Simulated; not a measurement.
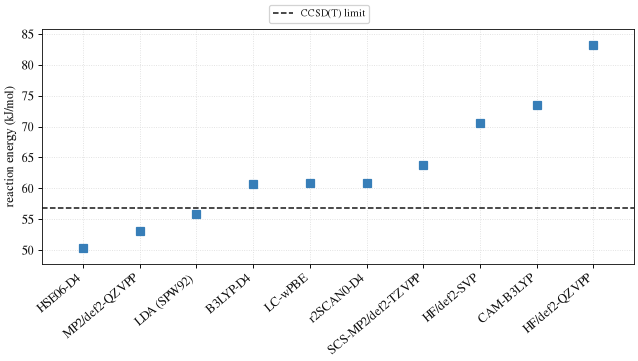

Electronic reaction energy of SiBrF₃ (F[Si](F)(F)Br) + HBr (Br) → SiBr₂F₂ (F[Si](F)(Br)Br) + HF (F) (SMILES in brackets) at several levels (functionals in def2-TZVPP unless a basis is named), isolated molecules at PBE0-D4 triple-zeta geometries, minima by their frequencies, no zero-point or thermal terms. The line is frozen-core CCSD(T) at the basis limit (MP2 extrapolated from triple and quadruple zeta, plus CCSD(T) less MP2 in a smaller set). No dispersion term is added to LC-wPBE and CAM-B3LYP. The distance of MP2/def2-QZVPP, SCS-MP2/def2-TZVPP and HF/def2-SVP to the limit includes basis error. The limit lies 7.5 kJ/mol from CCSD(T)/def2-TZVPP, so the line itself is uncertain by a part of that.

What range do the values span, the line included?

From 50.4 kJ/mol (HSE06-D4) to 83.2 kJ/mol (HF/def2-QZVPP).

Give the values.

```
             level  kJ/mol  less CCSD(T) limit
          HSE06-D4    50.4                −6.4
    MP2/def2-QZVPP    53.1                −3.7
       LDA (SPW92)    55.8                −1.0
          B3LYP-D4    60.7                 3.9
           LC-wPBE    60.8                 4.0
        r2SCAN0-D4    60.9                 4.1
SCS-MP2/def2-TZVPP    63.8                 7.0
       HF/def2-SVP    70.6                13.8
         CAM-B3LYP    73.5                16.7
     HF/def2-QZVPP    83.2                26.4
     CCSD(T) limit    56.8                 0.0
```

Note: no scalar relativity up to krypton; outer-core shells are correlated without core-valence functions, which makes the correlated values less sure.
